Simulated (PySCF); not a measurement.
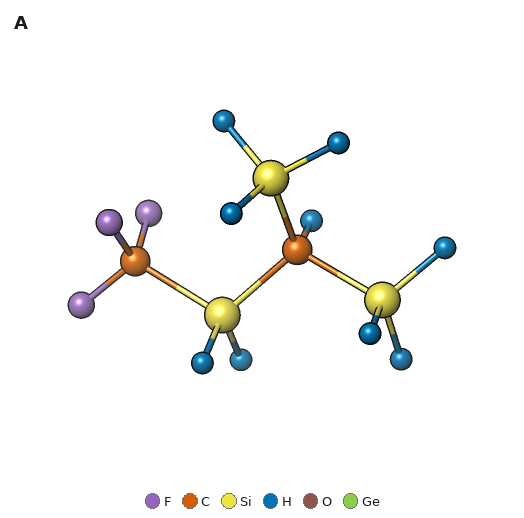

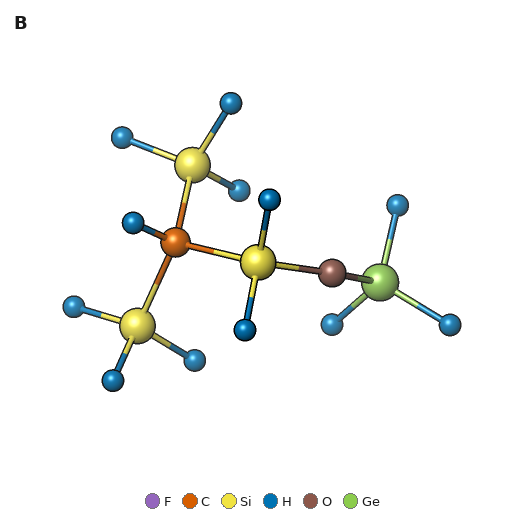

Two related species, optimised with PBE0-D3(BJ)/def2-SVP; properties computed with PySCF 2.14.0. Both: charge 0, singlet.

Question. What are A and B?

Answer. A is C2H9F3Si3 (FC(F)(F)[SiH2]C([SiH3])[SiH3]), B is CH12GeOSi3.

Compare them. With PBE0/def2-SVPD: dipole moment (D), HOMO–LUMO gap (eV), HOMO energy (Kohn–Sham orbital) (eV), lowest vertical singlet excitation (eV), mean static polarisability (bohr³).

```tsv
quantity	A	B
dipole moment (D)	2.15	0.55
HOMO–LUMO gap (eV)	8.68	7.92
HOMO energy (Kohn–Sham orbital) (eV)	−8.95	−8.25
lowest vertical singlet excitation (eV)	7.52	6.62
mean static polarisability (bohr³)	108.4	125.8
```

Each is one conformer, and no frequency run is at hand to confirm it as a minimum.

Timing: 4 timed runs behind this (inputs of 17 to 18 atoms) took 4.6 to 14 min of wall time each, on one thread of Arm Neoverse N1. The hosts were shared with other jobs, which can slow a run.
